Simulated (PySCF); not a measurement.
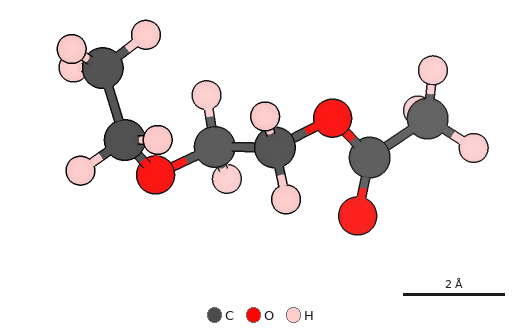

Starting structure of C6H12O3. The picture is a ball-and-stick view, seen at a tilt.

The start comes from GFN2-xTB.

All numbers below come from PBE0-D3(BJ)/def2-SVP geometry optimisation, gas phase (PySCF 2.14.0, density-fitted response routines).

```xyz
21

C    -3.1381    0.4756    0.5962
C    -2.6161   -0.6856   -0.2469
O    -1.6103   -0.3349   -1.1788
C    -0.4257    0.2171   -0.6662
C     0.4034   -0.7606    0.1833
O     1.5810   -0.1239    0.6673
C     2.6353   -0.0600   -0.1600
C     3.7814    0.6646    0.4939
O     2.6470   -0.5245   -1.2672
H    -2.3962    0.8078    1.3186
H    -4.0227    0.1530    1.1384
H    -3.4053    1.3117   -0.0455
H    -2.2711   -1.4977    0.4080
H    -3.4213   -1.0741   -0.8754
H     0.1574    0.4933   -1.5488
H    -0.6226    1.1232   -0.0765
H    -0.1400   -1.0724    1.0775
H     0.6722   -1.6333   -0.4203
H     3.5843    0.8031    1.5516
H     4.6980    0.1005    0.3449
H     3.9003    1.6340    0.0145
```

Predict the outcome.

After 11 geometry steps the energy has fallen by 8.02 kJ/mol. Largest force component: 0.62 eV/Å at the start, 0.012 eV/Å at the end. The largest move after the best rigid fit is that of H10, 0.98 Å. Largest moves by element: H 0.98 Å, C 0.46 Å, O 0.46 Å. Some distances before and after: C4–C5 1.538 → 1.522 Å, C1–H10 1.088 → 1.101 Å, C8–H19 1.085 → 1.096 Å, C1–C2 1.527 → 1.517 Å. Bond angles that change, for instance: O3–C4–C5 114.0° → 110.4°, O3–C4–H15 104.7° → 108.0°, O3–C2–H14 103.5° → 106.1°. Among other motions, groups turn about O3–C4 by about 25°, C2–O3 by about 25°.

History of the run:

```
step  E − E(0), kJ/mol  largest force component, eV/Å
   0              0.00                         0.6203
   1             -4.01                         0.1409
   2             -4.44                         0.0858
   3             -4.66                         0.1268
   4             -5.12                         0.0579
   5             -6.17                         0.0997
   6             -5.57                         0.3446
   7             -7.12                         0.1565
   8             -7.52                         0.1170
   9             -7.93                         0.0365
  10             -7.99                         0.0198
  11             -8.02                         0.0123
```

The structure at the end:

```xyz
21

C    -3.4211    0.6472    0.2740
C    -2.6085   -0.6146    0.0563
O    -1.5947   -0.4464   -0.9037
C    -0.4085    0.1257   -0.4321
C     0.5673   -0.9574    0.0042
O     1.7292   -0.3932    0.5995
C     2.7080    0.0009   -0.2315
C     3.8629    0.5925    0.5226
O     2.6422   -0.0981   -1.4278
H    -2.8097    1.4561    0.7034
H    -4.2568    0.4576    0.9650
H    -3.8332    1.0029   -0.6819
H    -2.1886   -0.9719    1.0176
H    -3.2573   -1.4207   -0.3214
H     0.0399    0.7063   -1.2529
H    -0.5828    0.8201    0.4117
H     0.1157   -1.5942    0.7779
H     0.8455   -1.5770   -0.8603
H     3.8919    0.2397    1.5604
H     4.7969    0.3534   -0.0006
H     3.7529    1.6880    0.5286
```

The end point in the same view:

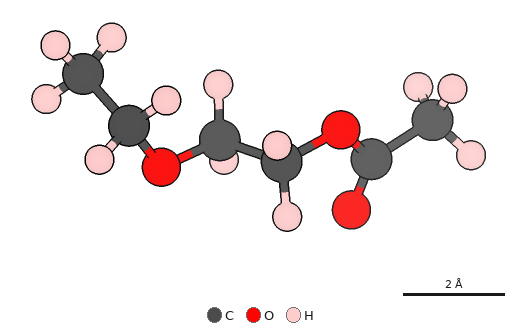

Timing: the PBE0-D3(BJ)/def2-SVP geometry optimisation behind this (21 atoms in its input) needed 3.4 min of wall time on one thread (processor not recorded).
